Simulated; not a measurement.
# H-terminated Si(111) with 2 oxygen atoms in back bonds of a 2×2 cell: bands and core levels, part 2 of 3

What would XPS and angle-resolved spectra of H-terminated Si(111) with 2 oxygen atoms in back bonds of a 2×2 cell look like?

DFT, PBE, plane-wave PAW, scalar-relativistic; PAW set soft_1.

So far: The structure; Relaxing the atoms.

## Step 2: Relaxing the atoms (continued)

The steps of the relaxation:

| step | energy less that of the first step (eV) | largest force component (eV/Å) |
| --- | --- | --- |
| 1 | 0.0000 | 16.6421 |
| 2 | -7.9203 | 8.7512 |
| 3 | -11.2346 | 2.9239 |
| 4 | -11.9909 | 1.0621 |
| 5 | -12.3206 | 0.5169 |
| 6 | -12.4975 | 0.2807 |
| 7 | -12.5603 | 0.1581 |
| 8 | -12.5791 | 0.1316 |
| 9 | -12.5825 | 0.0494 |
| 10 | -12.5834 | 0.0204 |

The run keeps the 2 symmetry operations that it works with, so distortions that break them were not tested.

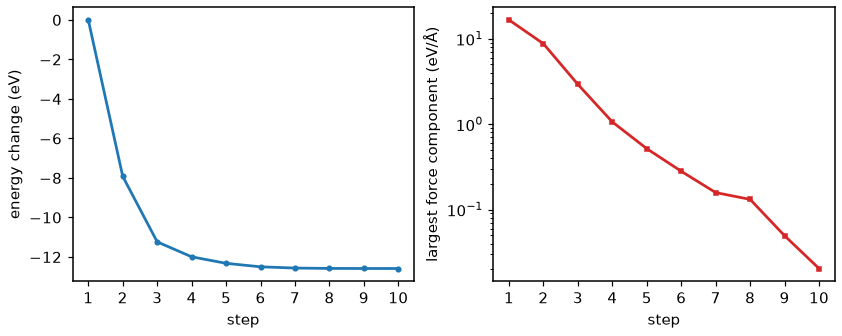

Energy and largest force along the relaxation.

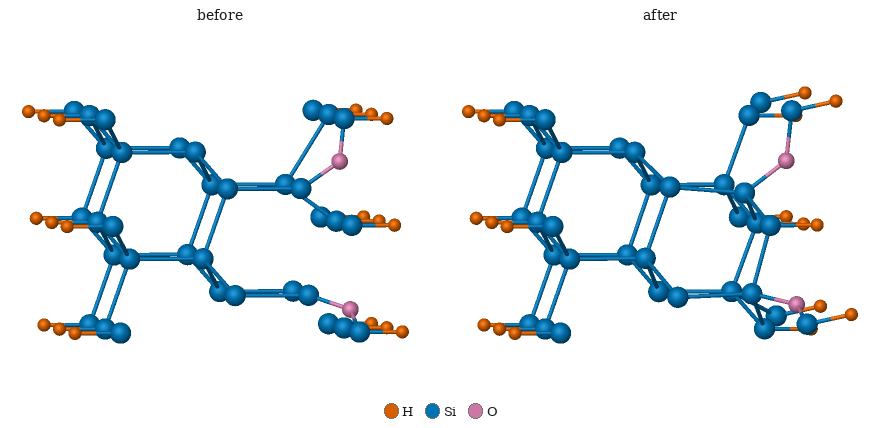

Before and after, at one scale.

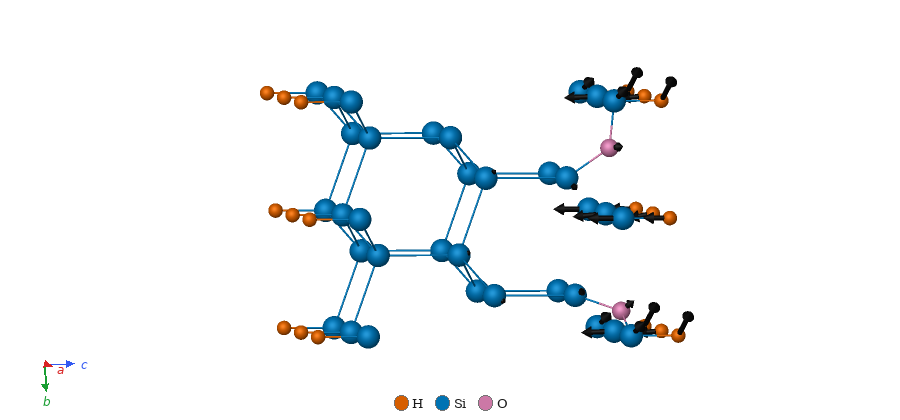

Displacements in the relaxation, exaggerated; the longest in the cell stands for 1.18 Å. Some periodic images of atoms are drawn too.

The atoms that moved most (Å):

| atom | dx | dy | dz | length |
| --- | --- | --- | --- | --- |
| H1 | 1.012 | -0.584 | 0.161 | 1.179 |
| Si7 | 0.004 | -0.002 | -0.689 | 0.689 |
| Si6 | -0.084 | 0.029 | -0.615 | 0.621 |
| Si8 | -0.067 | 0.058 | -0.615 | 0.621 |
| Si5 | 0.459 | -0.265 | 0.186 | 0.561 |
| H3 | 0.013 | -0.008 | -0.560 | 0.560 |
| H4 | -0.106 | 0.098 | -0.483 | 0.504 |
| H2 | -0.137 | 0.043 | -0.483 | 0.504 |

The relaxed structure:

```cif
data_structure
_symmetry_space_group_name_H-M 'P 1'
_symmetry_Int_Tables_number 1
_cell_length_a 7.6792
_cell_length_b 7.6792
_cell_length_c 24.4838
_cell_angle_alpha 90.000
_cell_angle_beta 90.000
_cell_angle_gamma 60.000
_cell_volume 1250.37
loop_
_atom_site_label
_atom_site_type_symbol
_atom_site_fract_x
_atom_site_fract_y
_atom_site_fract_z
_atom_site_occupancy
H1 H 0.17570 0.91215 0.72066 1
H2 H 0.47891 0.00642 0.69436 1
H3 H 0.00228 0.49886 0.69122 1
H4 H 0.47891 0.51466 0.69436 1
Si5 Si 0.07962 0.96019 0.66574 1
Si6 Si 0.48691 0.00440 0.63304 1
Si7 Si 0.00067 0.49967 0.62998 1
Si8 Si 0.48691 0.50868 0.63304 1
O9 O 0.92631 0.20006 0.65992 1
O10 O 0.92631 0.87362 0.65992 1
Si11 Si 0.81933 0.35404 0.60651 1
Si12 Si 0.33112 0.33444 0.59993 1
Si13 Si 0.81933 0.82663 0.60651 1
Si14 Si 0.32867 0.83567 0.59976 1
Si15 Si 0.83440 0.32447 0.50885 1
Si16 Si 0.33183 0.33409 0.50461 1
Si17 Si 0.83440 0.84113 0.50885 1
Si18 Si 0.33139 0.83430 0.50443 1
Si19 Si 0.16392 0.16781 0.47348 1
Si20 Si 0.66467 0.16767 0.47296 1
Si21 Si 0.16392 0.66827 0.47348 1
Si22 Si 0.67150 0.66425 0.47632 1
Si23 Si 0.16667 0.16667 0.37755 1
Si24 Si 0.66667 0.16667 0.37755 1
Si25 Si 0.16667 0.66667 0.37755 1
Si26 Si 0.66667 0.66667 0.37755 1
Si27 Si 0.00000 0.00000 0.34553 1
Si28 Si 0.50000 0.00000 0.34553 1
Si29 Si 0.00000 0.50000 0.34553 1
Si30 Si 0.50000 0.50000 0.34553 1
H31 H 0.00000 0.00000 0.28590 1
H32 H 0.50000 0.00000 0.28590 1
H33 H 0.00000 0.50000 0.28590 1
H34 H 0.50000 0.50000 0.28590 1
```

This step gave:

```
free energy                                                         : -16520.7773 eV
Fermi energy                                                        : 0.1094 eV
symmetry operations                                                 : 2
gap on the k-mesh                                                   : 1.103 eV
ionisation potential, upper face                                    : 5.087 eV
upper vacuum level less the lowest empty level (Kohn–Sham affinity) : 3.984 eV
ionisation potential, lower face                                    : 4.684 eV
```

The relaxation ends 370 meV an atom lower, with a largest force component of 0.020 eV/Å on the free atoms.

## Step 3: Bands by layer

This is the main run. States are solved along the surface zone's path and weighed by where they lie along the normal, since photoemission sees the top layers. The cell holds 4 small cells, so the bands are unfolded.

input.yaml

```yaml
crystal:
  lattice:
    - [7.6791796437, 0.0, 0.0]
    - [3.8395898218, 6.6503646517, 0.0]
    - [0.0, 0.0, 24.4837769138]
  atoms:
    - { symbol: H, position: [0.1756984466, -0.0878492233, 0.7206610724] }
    - { symbol: H, position: [0.4789146164, 0.0064209958, 0.6943592672] }
    - { symbol: H, position: [0.0022786516, 0.4988606742, 0.6912152865] }
    - { symbol: H, position: [0.4789146164, 0.5146643879, 0.6943592672] }
    - { symbol: Si, position: [0.0796196049, -0.0398098024, 0.6657403399] }
    - { symbol: Si, position: [0.4869137987, 0.004404908, 0.6330353837] }
    - { symbol: Si, position: [0.0006670968, 0.4996664516, 0.6299806186] }
    - { symbol: Si, position: [0.4869137987, 0.5086812933, 0.6330353837] }
    - { symbol: O, position: [0.9263136387, 0.2000643054, 0.659919218] }
    - { symbol: O, position: [0.9263136387, 0.8736220559, 0.659919218] }
    - { symbol: Si, position: [0.8193264846, 0.3540436491, 0.6065095014] }
    - { symbol: Si, position: [0.33112274, 0.33443863, 0.599928688] }
    - { symbol: Si, position: [0.8193264846, 0.8266298663, 0.6065095014] }
    - { symbol: Si, position: [0.3286663254, 0.8356668373, 0.599758322] }
    - { symbol: Si, position: [0.8343986472, 0.3244708465, 0.50885105] }
    - { symbol: Si, position: [0.3318263432, 0.3340868284, 0.5046065671] }
    - { symbol: Si, position: [0.8343986472, 0.8411305063, 0.50885105] }
    - { symbol: Si, position: [0.3313900006, 0.8343049997, 0.5044295824] }
    - { symbol: Si, position: [0.1639242222, 0.1678059992, 0.4734818078] }
    - { symbol: Si, position: [0.6646677002, 0.1676661499, 0.4729633176] }
    - { symbol: Si, position: [0.1639242222, 0.6682697786, 0.4734818078] }
    - { symbol: Si, position: [0.6714955991, 0.6642522005, 0.4763180159] }
    - { symbol: Si, position: [0.166666667, 0.1666666665, 0.377546039] }
    - { symbol: Si, position: [0.666666667, 0.1666666665, 0.377546039] }
    - { symbol: Si, position: [0.166666667, 0.6666666665, 0.377546039] }
    - { symbol: Si, position: [0.666666667, 0.6666666665, 0.377546039] }
    - { symbol: Si, position: [0.0, 0.0, 0.345534924] }
    - { symbol: Si, position: [0.5, 0.0, 0.345534924] }
    - { symbol: Si, position: [0.0, 0.5, 0.345534924] }
    - { symbol: Si, position: [0.5, 0.5, 0.345534924] }
    - { symbol: H, position: [0.0, 0.0, 0.285903602] }
    - { symbol: H, position: [0.5, 0.0, 0.285903602] }
    - { symbol: H, position: [0.0, 0.5, 0.285903602] }
    - { symbol: H, position: [0.5, 0.5, 0.285903602] }
kpoints:
  mp_grid: { grid: [3, 3, 1] }
scf:
  occupations: { method: fermi_dirac, width: 0.02 }
  n_extra_bands: 36
hamiltonian:
  xc: pbe
  pseudopotentials: { kind: paw, paw: { folder: soft_1 } }
output:
  forces: true
  write_potential: true
  volumetric_format: []
  dos:
    projected:
      site_lists:
        adsorbate: [0, 8, 9, 1, 2, 3]
        layer_1: [4, 5, 6, 7]
        layer_2: [10, 11, 12, 13]
        layer_3: [14, 15, 16, 17]
        middle: [18, 19, 20, 21]
        other_layers: [22, 23, 24, 25, 26, 27, 28, 29, 30, 31, 32, 33]
    de: 0.05
    e_range: [-30, 12]
    method: { smearing: { sigma: 0.12, scheme: gaussian } }
  eigenstates:
    kpoints:
      - [0.33333333, -0.33333333, 0.0]
      - [0.25, -0.375, 0.0]
      - [0.16666667, -0.41666667, 0.0]
      - [0.08333333, -0.45833333, 0.0]
      - [0.0, 0.5, 0.0]
      - [-0.08333333, 0.45833333, 0.0]
      # [... 29 more points ...]
      - [0.25, 0.5, 0.0]
      - [0.29166667, -0.41666667, 0.0]
    e_range: [-8.0, 6.0]
    unfold:
      supercell_matrix: [[2, 0, 0], [0, 2, 0], [0, 0, 1]]
      layers:
        axis: 3
        edges: [0.12253, 0.373014, 0.415833, 0.590732, 0.633212, 0.884032]
efield:
  axis: 3
  dipole_correction: true
```

The run is started by

```console
$ dft run input.yaml --threads 4 --pin off --max-ram 11264MiB --backend cpu --events-out ev --progress --plain --runs-dir out
```

Numbers of over 12 decimals in the logs are rounded to 6 here.

The program printed:

```text
[...]
Crystal: 34 atoms, lattice volume = 1250.370 Å³
Basis set: ecut = 420 eV, 24399 PW (Γ), exchange–correlation on 108×108×360 points (8 copies of the dense FFT grid, shifted against one another)
Bands: 94, of which v1, the nominal top of the filled ones, is band 58 counted from 1 (57 counted from 0)
Symmetry: 2 space group operations
[...]
k-points: 4 of 9 (time reversal used)
[...]
SCF iter   1: F=—  HF=-16528.953790 eV  |F-HF|=—  |Δ(HF+E_count)|=         —  Δρ=4.96e-2  dr2=2.90e1  ethr=3.10e-3  p=-0.000 e·Å  D=-1.45e-7 V/Å  ΔV_dip=0.00 eV  dr2_dipole=1.56e-1  V_vac-E_F(+/−)=6.38/6.38 eV  ⟨swp⟩=9.0  Hψ=2366  notcnv=0  defer=65
[...]
SCF iter  11: F=-16520.777265 eV  HF=-16520.777265 eV  |F-HF|=5.35e-10  |Δ(HF+E_count)|=   1.98e-7  Δρ=1.17e-6  dr2=3.37e-8  ethr=8.62e-11  p=-0.114 e·Å  D=-1.65e-2 V/Å  ΔV_dip=0.40 eV  dr2_dipole=4.91e-10  V_vac-E_F(+/−)=4.54/4.13 eV  ⟨swp⟩=27.5  Hψ=4517  notcnv=0
SCF 1 converged in 11 iterations: F = -16520.777265 eV  dr2 = 3.37e-8
[...]
NSCF: frozen V_eff on 37 k-points
efield: sawtooth ramp at fractional position 0.9533 (kept from the solve that this one continues, or follows in the run), width 0.1000; the density the first Hamiltonian is built on has a dipole p = -0.114 e·Å; the dipole correction subtracts the counter field D = -1.65e-2 V/Å, which shifts the + side's vacuum level by +0.40 eV against the − side's; the planar-averaged density in the ramp window peaks in size at 2.5e-6 e/Å³
[...]
SCF converged after 11 iterations
Free energy (F): -16520.777265 eV
[...]
Internal energy: -16520.777265 eV  (E = F + TS)
E sigma→0 (E₀):  -16520.777265 eV
Fermi energy:    0.108091 eV
Dipole field:    D = -0.016442 V/Å  (p = -0.113613 e·Å, saw-weighted, corrected)
Work function:   Φ+ = 4.5350 eV   Φ− = 4.1325 eV
[...]
--- Forces (eV/Å), atoms counted from 1 ---
  atom   1  H      0.00886929    -0.00512068     0.01021789
  atom   2  H      0.00110336    -0.00269668     0.00252592
  atom   3  H     -0.00550296     0.00317714     0.00238335
  atom   4  H      0.00288708     0.00039280     0.00252592
  atom   5  Si    -0.02042078     0.01178994    -0.01974023
  atom   6  Si     0.00225564     0.01050004    -0.00355044
  atom   7  Si     0.00492994    -0.00284630     0.00161732
  atom   8  Si    -0.00796548    -0.00720346    -0.00355044
  atom   9  O      0.00680661    -0.00496783    -0.00976909
  atom  10  O      0.00770557    -0.00341079    -0.00976909
  atom  11  Si    -0.00334011    -0.00855080     0.00697260
  atom  12  Si    -0.00508250     0.00293438    -0.00568400
  atom  13  Si     0.00573515     0.00716802     0.00697260
  atom  14  Si    -0.00011146     0.00006435     0.01767129
  atom  15  Si    -0.00141745     0.00062748     0.00916321
  atom  16  Si     0.00144030    -0.00083156    -0.00008798
  atom  17  Si    -0.00125213     0.00091381     0.00916321
  atom  18  Si    -0.00001948     0.00001125    -0.00235320
  atom  19  Si     0.00035655     0.00487855    -0.00415654
  atom  20  Si     0.00493931    -0.00285171    -0.00404464
  atom  21  Si    -0.00404667    -0.00274806    -0.00415654
  atom  22  Si     0.00355137    -0.00205038    -0.00654587
  atom  23  Si    -0.06787651     0.03233799    -0.17204836
  atom  24  Si     0.02654294    -0.01532458    -0.25058469
  atom  25  Si    -0.06194378     0.04261379    -0.17204836
  atom  26  Si     0.10835563    -0.06255915     0.28158653
  atom  27  Si    -0.00131321     0.00075818     0.80840934
  atom  28  Si     0.02422253     0.05104002     0.89297309
  atom  29  Si     0.01301345    -0.00751332     0.81283727
  atom  30  Si    -0.03209069    -0.04649734     0.89297309
  atom  31  H      0.00023469    -0.00013550    -0.77539358
  atom  32  H     -0.01885056    -0.02798443    -0.76916359
  atom  33  H     -0.00651406     0.00376089    -0.77629398
  atom  34  H      0.01480994     0.03031728    -0.76916359
  max |Σ_I F_I| component: 1.12e-4 eV/Å
--- Band table (eV) ---
  k-point 0: bands = [... 54 lower, -1.0505, -0.6967, -0.5470, -0.4434, 0.6595, 0.7995, 0.8442, 0.9977, ... 32 higher]
  k-point 1: bands = [... 54 lower, -1.5922, -1.3428, -1.0904, -0.8155, 0.8733, 1.2331, 1.4994, 1.6452, ... 32 higher]
  k-point 2: bands = [... 54 lower, -1.4424, -1.2746, -1.0657, -0.7891, 0.8571, 1.1465, 1.5560, 1.7054, ... 32 higher]
  k-point 3: bands = [... 54 lower, -1.7257, -1.6695, -1.2810, -1.1963, 1.4238, 1.6515, 2.0247, 2.1614, ... 32 higher]
```

Run time: 5.3 min. Hardware: 4 threads of Arm Neoverse V1, shared host; peak memory 4.5 GiB; 21 min of CPU time.

This step gave:

```yaml
fermi_energy: 0.1081 eV
zero_of_energy: valence-band maximum
share_of_occupied_states_in_no_projected_shell: 0.0129 of the occupied states in the window
```

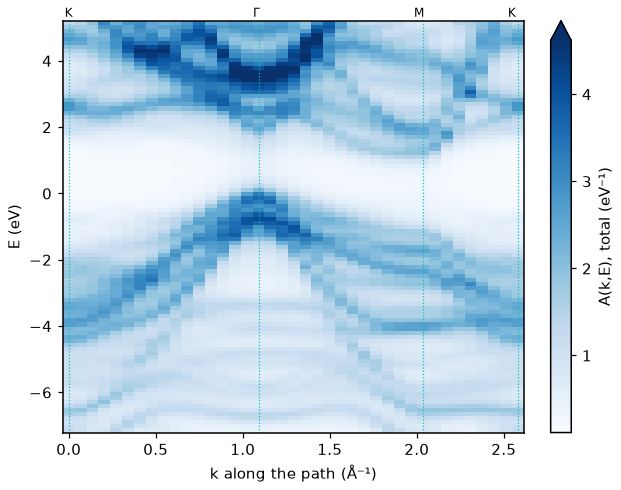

A(k,E), total over k along the path and E. Zero: valence-band maximum.

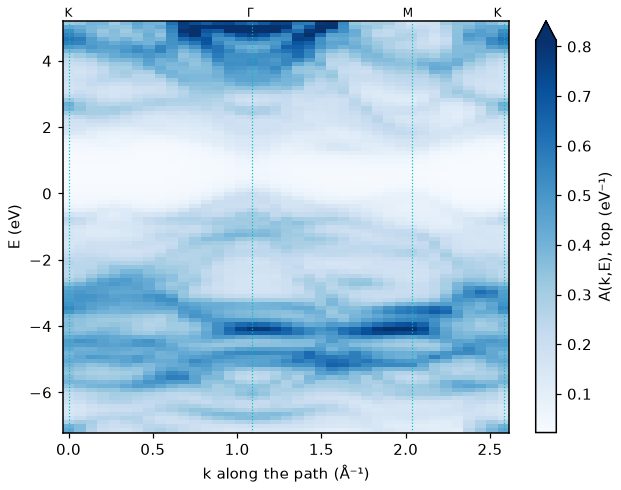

A(k,E), top over k along the path and E. Zero: valence-band maximum.

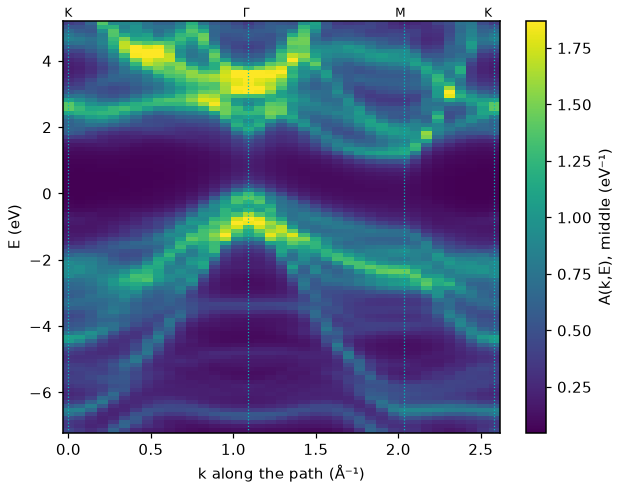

A(k,E), middle over k along the path and E. Zero: valence-band maximum.

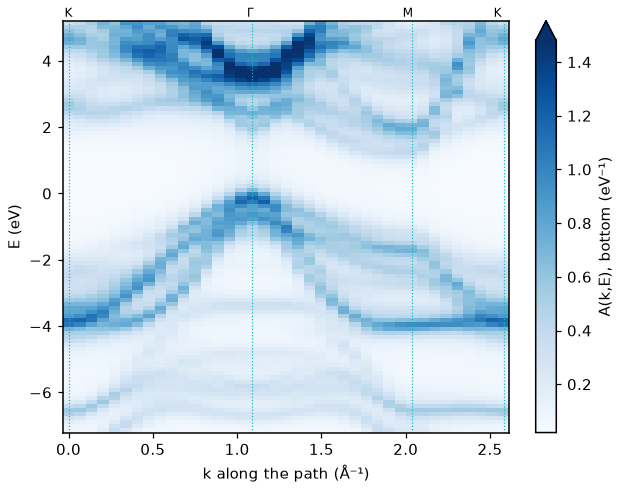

A(k,E), bottom over k along the path and E. Zero: valence-band maximum.

Peaks of A(k,E) at the labelled points: for each region the eleven nearest the zero at most, each over 6 % of that point's highest, less those above the energy where the solved bands run out; weight and spread sum the levels within three half widths or 0.3 eV, so near peaks share levels. Peaks of the spectral function, the first 40 of 125 rows:

| point | weight on | E (eV) | A (1/eV) | weight near the peak | rms spread of levels (eV) |
| --- | --- | --- | --- | --- | --- |
| K | total | -5.63 | 1.128 | 1 | 0.297 |
| K | total | -5.23 | 1.131 | 1.31 | 0.366 |
| K | total | -4.37 | 2.41 | 2.709 | 0.282 |
| K | total | -3.89 | 2.806 | 3.531 | 0.373 |
| K | total | -3.45 | 2.498 | 3.19 | 0.335 |
| K | total | -2.93 | 1.785 | 2.837 | 0.402 |
| K | total | -2.43 | 1.854 | 2.231 | 0.326 |
| K | total | -2.13 | 1.805 | 1.81 | 0.253 |
| K | total | -0.79 | 0.648 | 0.428 | 0.21 |
| K | total | 2.63 | 2.922 | 2.605 | 0.238 |
| K | total | 4.65 | 2.75 | 2.791 | 0.235 |
| K | top | -5.63 | 0.396 | 0.373 | 0.298 |
| K | top | -5.03 | 0.438 | 0.598 | 0.402 |
| K | top | -4.49 | 0.483 | 0.589 | 0.366 |
| K | top | -3.95 | 0.376 | 0.585 | 0.409 |
| K | top | -3.49 | 0.547 | 0.626 | 0.328 |
| K | top | -2.09 | 0.261 | 0.213 | 0.253 |
| K | top | -1.25 | 0.162 | 0.241 | 0.372 |
| K | top | -0.79 | 0.244 | 0.178 | 0.2 |
| K | top | 2.63 | 0.419 | 0.344 | 0.223 |
| K | top | 3.41 | 0.184 | 0.144 | 0.306 |
| K | top | 4.65 | 0.6 | 0.669 | 0.257 |
| K | middle | -6.57 | 0.857 | 0.538 | 0.127 |
| K | middle | -5.61 | 0.392 | 0.372 | 0.293 |
| K | middle | -5.27 | 0.404 | 0.396 | 0.334 |
| K | middle | -4.37 | 1.121 | 0.834 | 0.202 |
| K | middle | -3.31 | 0.686 | 0.688 | 0.327 |
| K | middle | -2.41 | 0.923 | 1.086 | 0.307 |
| K | middle | -2.13 | 0.913 | 0.986 | 0.255 |
| K | middle | -0.77 | 0.196 | 0.11 | 0.21 |
| K | middle | 1.93 | 0.625 | 0.66 | 0.274 |
| K | middle | 2.61 | 1.449 | 1.281 | 0.231 |
| K | middle | 4.67 | 0.832 | 0.793 | 0.218 |
| K | bottom | -6.57 | 0.583 | 0.362 | 0.04 |
| K | bottom | -3.89 | 1.185 | 1.172 | 0.298 |
| K | bottom | -2.45 | 0.39 | 0.371 | 0.286 |
| K | bottom | 2.65 | 0.564 | 0.512 | 0.236 |
| K | bottom | 4.65 | 0.798 | 0.783 | 0.223 |
| Γ | total | -5.83 | 1.171 | 0.815 | 0.132 |
| Γ | total | -5.13 | 0.948 | 0.869 | 0.184 |

The DOS has structure finer than the step of the table below, so its rows give means over 2 eV, whole bins alone (the curve runs from -22.4 to 4.93 eV). Peaks (eV: height): total -2.5: 20.6, 2.7: 20.7, 3.1: 20.6, 4.3: 31.2; Si 3p -2.5: 17.5, -1.3: 15.7, 4.0: 14.6, 4.3: 16.2; Si 3s -10.6: 5.63, -10.3: 6.11, -9.7: 7.01, -9.4: 8.11; O 2p -5.7: 2.38, -5.1: 2.65, -4.5: 2.37, -4.2: 4.27; H 1s -5.2: 1.37, -4.0: 3.00, -3.6: 2.90, -2.7: 1.93.

The DOS by E, zero at the valence-band maximum; means over each step; values in states/eV/cell:

| E (eV) | total | Si 3p | Si 3s | O 2p | H 1s | O 2s |
| --- | --- | --- | --- | --- | --- | --- |
| -20 | 2.00 | 0.302 | 0.201 | 0.0241 | 0.00230 | 1.46 |
| -18 | 0 | 0 | 0 | 0 | 0 | 0 |
| -16 | 0 | 0 | 0 | 0 | 0 | 0 |
| -14 | 0 | 0 | 0 | 0 | 0 | 0 |
| -12 | 0.772 | 0.0970 | 0.637 | 0.0141 | 0.0150 | 9.8e-4 |
| -10 | 7.76 | 1.70 | 5.19 | 0.518 | 0.266 | 0.0261 |
| -8 | 6.62 | 1.97 | 3.54 | 0.563 | 0.449 | 0.0340 |
| -6 | 9.22 | 4.09 | 2.91 | 1.16 | 0.880 | 0.0565 |
| -4 | 12.6 | 7.74 | 1.06 | 1.97 | 1.62 | 0.0351 |
| -2 | 15.9 | 13.6 | 0.603 | 0.551 | 0.844 | 0.0180 |
| 0 | 3.18 | 2.66 | 0.0821 | 0.284 | 0.0466 | 0.0138 |
| 2 | 10.7 | 6.07 | 2.34 | 0.130 | 0.372 | 0.0517 |

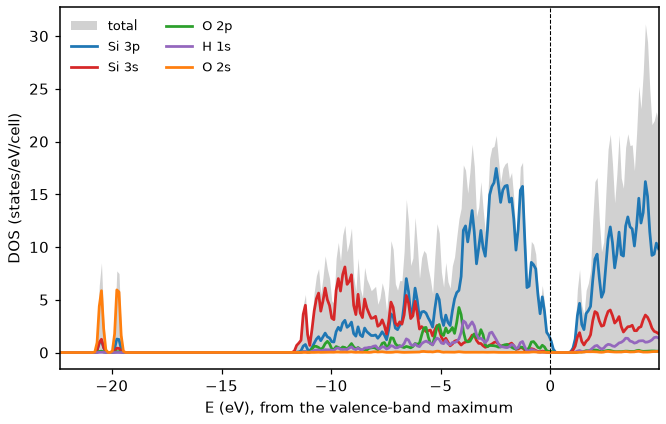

DOS, plotted against E.

(Continued in part 3 of 3.)

[Logs are printed without paths, hosts, clocks, repeated set-up lines and the standing remarks that a program may print on its own settings, such as how far it seeks lower states.]

[Hosts, paths, dates, database ids (printed as entryN), source tags and the programs' standing remarks are cut or masked in the printed files.]

[Maps of the electrostatic potential energy from the program leave out the sawtooth potential of an applied field or a dipole correction, so their vacuum need not be flat; work functions include it.]
